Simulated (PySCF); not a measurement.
# C3H4Be (BeMe(CCH)) at 5 levels

Aim: a comparison of 5 runs (HF/3-21G, B3LYP/6-31G*, TPSSh/6-31G**, B2PLYP/cc-pVTZ, MP2/def2-TZVP) of C3H4Be (BeMe(CCH)). The job is set up through a Python script.

Program for the calculation: PySCF 2.14.0.

### Step 1. The system as given

C3H4Be: 8 atoms, total charge 0, spin state singlet. As SMILES, `C#[C][Be][CH3]`. The shape comes from GFN2-xTB, which is rough for such elements, and wasn't checked as a minimum.

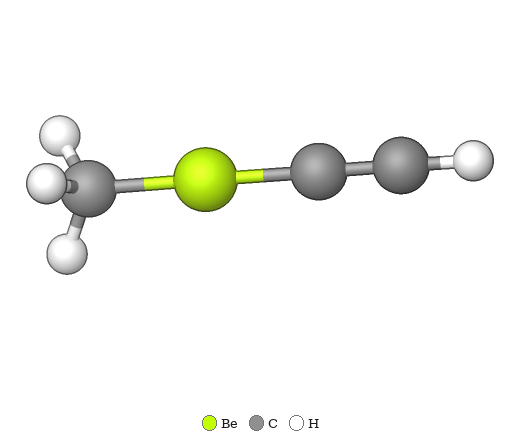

Viewed from a chosen angle; beryllium green, carbon grey, hydrogen white.

### Step 2. Energy and forces at HF/3-21G (run 1)

File input.py:

```python
from pyscf import gto

mol = gto.Mole()
mol.atom = [
    ('Be', (0.005940, 0.009270, 0.028260)),
    ('C', (-0.005190, -0.017850, 1.750060)),
    ('H', (-0.826980, 0.543860, 2.197790)),
    ('H', (0.892070, 0.395340, 2.213580)),
    ('H', (-0.095710, -1.018870, 2.175440)),
    ('C', (0.005350, 0.019370, -1.631340)),
    ('C', (0.011330, 0.033870, -2.839240)),
    ('H', (0.013180, 0.035010, -3.894550)),
]
mol.basis = '3-21g'
mol.verbose = 4
mol.charge = 0
mol.max_memory = 1860
mol.build()

myscf = mol.RHF()
myscf.conv_tol = 1e-10
myscf.kernel()
if not myscf.converged:
    myscf = myscf.newton().run(myscf.mo_coeff, myscf.mo_occ)

e_final = myscf.e_tot
print('Final energy', e_final)
grad = myscf.nuc_grad_method().kernel()
dip = myscf.dip_moment()
pop, q = myscf.mulliken_pop()
```

Launch:

```console
OMP_NUM_THREADS=1 python input.py
```

Output:

```text
PySCF version 2.14.0

[... 60 lines left out ...]
converged SCF energy = -129.812108603999
Final energy -129.81210860399887
[... 11 lines left out ...]
Dipole moment(X, Y, Z, Debye):  0.01137,  0.01008, -0.31272
[... 53 lines left out ...]
charge of    7H =      0.32880
```

Wall time 2.6 s (1 thread of Intel Xeon at 2.50GHz (Skylake/Cascade Lake), shared host); peak memory 0.12 GiB.

### Step 3. Energy and forces at B3LYP/6-31G(d) (spherical functions) (run 2)

File calc.py:

```python
# BeMe(CCH)
from pyscf import gto, dft

mol = gto.M(
    atom='''
Be       0.005940       0.009270       0.028260
C       -0.005190      -0.017850       1.750060
H       -0.826980       0.543860       2.197790
H        0.892070       0.395340       2.213580
H       -0.095710      -1.018870       2.175440
C        0.005350       0.019370      -1.631340
C        0.011330       0.033870      -2.839240
H        0.013180       0.035010      -3.894550
''',
    max_memory=1860,
    verbose=4,
    basis='6-31g*',
)

mf = dft.RKS(mol, xc='b3lyp')
mf.conv_tol = 1e-10
mf.grids.level = 5
mf.kernel()
if not mf.converged:
    mf = mf.newton().run(mf.mo_coeff, mf.mo_occ)

e_tot = mf.e_tot
print(f'total energy: {e_tot:.8f} hartree')
grad = mf.nuc_grad_method().kernel()
mf.analyze()
```

Launch:

```console
OMP_NUM_THREADS=1 python calc.py
```

Output:

```text
PySCF version 2.14.0

[... 93 lines left out ...]
Two-electron Coulomb Energy =          130.511109105857116
[... 14 lines left out ...]
MO #12  energy= -0.279359685923453 occ= 2
[... 12 lines left out ...]
MO #25  energy= 0.330616452986858  occ= 0
[... 12 lines left out ...]
MO #38  energy= 0.848538884093366  occ= 0
[... 12 lines left out ...]
MO #51  energy= 1.61819389576681   occ= 0
[... 12 lines left out ...]
MO #64  energy= 3.30104235022994   occ= 0
[... 75 lines left out ...]
Dipole moment(X, Y, Z, Debye):  0.00864,  0.00835, -0.33458
```

Wall time 33 s (1 thread of Intel Xeon at 2.50GHz (Skylake/Cascade Lake), shared host); peak memory 0.66 GiB.

Runs 3 to 4 aren't shown in full; the table further down has their settings and results.

### Step 4. Energy and gradient at MP2/def2-TZVP (run 5)

File input.py:

```python
# BeMe(CCH)
from pyscf import gto, scf, mp

mol = gto.Mole()
mol.atom = '''
Be   0.005940   0.009270   0.028260
C   -0.005190  -0.017850   1.750060
H   -0.826980   0.543860   2.197790
H    0.892070   0.395340   2.213580
H   -0.095710  -1.018870   2.175440
C    0.005350   0.019370  -1.631340
C    0.011330   0.033870  -2.839240
H    0.013180   0.035010  -3.894550
'''
mol.max_memory = 1860
mol.spin = 0
mol.basis = 'def2-tzvp'
mol.verbose = 4
mol.build()

mf = scf.RHF(mol)
mf.conv_tol = 1e-10
mf.kernel()
if not mf.converged:
    mf = mf.newton().run(mf.mo_coeff, mf.mo_occ)

pt = mp.MP2(mf, frozen=3).run()
e_tot = pt.e_tot
print('E = %.10f Eh' % e_tot)
grad = pt.nuc_grad_method().kernel()
dip = mf.dip_moment()
pop, q = mf.mulliken_pop()
```

Launch:

```console
OMP_NUM_THREADS=1 python input.py
```

Output:

```text
PySCF version 2.14.0

[... 62 lines left out ...]
converged SCF energy = -130.573015524249
[... 17 lines left out ...]
Dipole moment(X, Y, Z, Debye):  0.01360,  0.01311, -0.27319
[... 145 lines left out ...]
charge of    7H =      0.19443
```

Wall time 1.7 min (1 thread of Intel Xeon at 2.50GHz (Skylake/Cascade Lake), shared host); peak memory 2.1 GiB.

### Step 5. The series

| run | level | integration grid | task | energy (Eh) | dipole moment (D) of the reference | HOMO energy (eV) | LUMO energy (eV) | wall time |
| --- | --- | --- | --- | --- | --- | --- | --- | --- |
| 1 | HF/3-21G | – | gradient | -129.812109 | 0.31 | -10.76 | 2.75 | 2.6 s |
| 2 | B3LYP/6-31G* (spherical functions) | 5 | gradient | -131.423945 | 0.33 | -7.60 | -0.61 | 33 s |
| 3 | TPSSh/6-31G** (spherical functions) | 5 | gradient | -131.434128 | 0.35 | -7.19 | -0.79 | 57 s |
| 4 | B2PLYP/cc-pVTZ | 5 | energy | -131.347414 | 0.31 | -9.15 | 0.41 | 83 s |
| 5 | MP2/def2-TZVP | – | gradient | -131.106816 | 0.27 | -10.83 | 1.61 | 1.7 min |

### Step 6. Summary of results

| quantity | value |
| --- | --- |
| run 5: total energy | -131.10682 Eh |
| run 5: dipole moment (Hartree–Fock density) | 0.27 D |
| run 5: HOMO energy (Hartree–Fock orbitals) | -10.83 eV |
| run 5: LUMO energy (Hartree–Fock orbitals) | 1.61 eV |
| run 5: HOMO–LUMO gap (Hartree–Fock orbitals) | 12.44 eV |
| run 5: correlation energy (3 core orbitals frozen) | -533.8 mEh |
| run 5: largest force on an atom | 2.075 eV/Å |

What this shows: Over runs 1, 2, 3, 4 the dipole moment (its size) runs from 0.31 D (B2PLYP/cc-pVTZ) to 0.35 D (TPSSh/6-31G**). The two ends differ in method and basis. A double hybrid's value is that of its SCF part. Over runs 1, 2, 3, 4 the HOMO–LUMO gap runs from 6.40 eV (TPSSh/6-31G**) to 13.51 eV (HF/3-21G). Totals of different functionals can't be ranked against each other. All runs together took 4.6 min, the longest 1.7 min.
